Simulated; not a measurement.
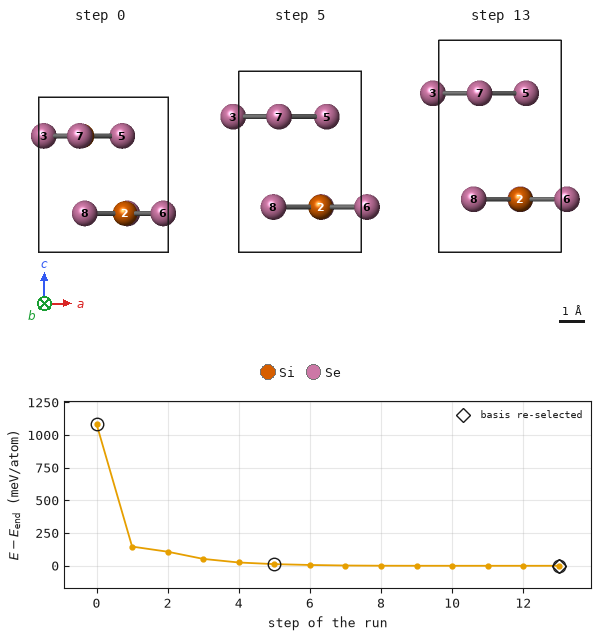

Frames of a relaxation of a crystal of SiSe$_{3}$ (a generated structure, set up in P6_3/m), marked on the history of the run. Style: ball-and-stick. Shown: the cell of the calculation, reduced to other axes, along the b axis. Lengths and directions refer to the drawn axes.

The calculation used an electronic-structure code, DFT, PAW plane waves, PBE.

Input
```yaml
crystal:
  lattice:
    - [3.087372, 5.347483, 0.0]
    - [-3.087372, 5.347483, 0.0]
    - [0.0, 0.0, 6.408528]
  atoms:
    - { symbol: Si, position: [0.6667, 0.6666, 0.25] }
    - { symbol: Si, position: [0.3334, 0.3333, 0.75] }
    - { symbol: Se, position: [0.35498, 0.96175, 0.25] }
    - { symbol: Se, position: [0.03825, 0.31673, 0.75] }
    - { symbol: Se, position: [0.68327, 0.35498, 0.25] }
    - { symbol: Se, position: [0.64502, 0.03825, 0.75] }
    - { symbol: Se, position: [0.96175, 0.68327, 0.25] }
    - { symbol: Se, position: [0.31673, 0.64502, 0.75] }
  symmetry: { tolerance: 0.0003 }
kpoints:
  mp_grid: { grid: [4, 4, 3], shift: [0, 0, 0] }
magnetization:
  spin_polarized: false
scf:
  occupations: { method: tetrahedron_uncorrected }
hamiltonian:
  pseudopotentials: { kind: paw }
  xc: pbe
basis:
  ecutwfc: "800 eV"
output:
  forces: true
  stress: true
  eigenvalues: true
relax:
  max_steps: 40
  cell: {}
```

Launched with:
```bash
dft run input.yaml --threads 1 --pin off --max-ram 2560MiB --backend cpu --events-out ev --progress --plain --runs-dir out
```

Q: Describe the path.

A: The largest moves relative to the cell, 0.46 Å, are those of Se3, Se4, Se5, Se6, Se7 and Se8. Se7 goes along [1 −3 0]. Si stays in place. The drawn cell changes as follows: a = b 6.175 → 5.834 Å (−5.5 %), c 6.409 → 8.754 Å (+36.6 %); the volume changes by +22.0 %. Near-neighbour distances that change, for instance: Se3–Se5 3.864 → 3.155 Å, Se3–Se5 (another image) 3.248 → 3.854 Å, Se3–Se5 (another image) 3.609 → 3.153 Å, Si1–Se3 1.875 → 2.225 Å. The space group stays P6_3/m (No. 176). The energy falls by 1085 meV per atom in 12 accepted moves (13 points after the start). Largest force component: 10 eV/Å at the start, 0.00061 eV/Å at the end. Pressure: 29.62 GPa at the start and 0.01 GPa at the end. The SCF was repeated once at an unchanged geometry on a basis and grid sized afresh for the cell, which shifted the energy by 0.1 meV per atom at most. Energy changes below include the shifts from bases selected anew. From step 0 to 5: Se atoms move most (0.46 Å), volume +4.7 %, energy −1073 meV per atom. From step 5 to 13: Se atoms move most (0.03 Å), volume +16.5 %, energy −12.6 meV per atom.

The run behind this (8 atoms in its input) took 1.9 min on one thread (processor not recorded). The program was a development build.
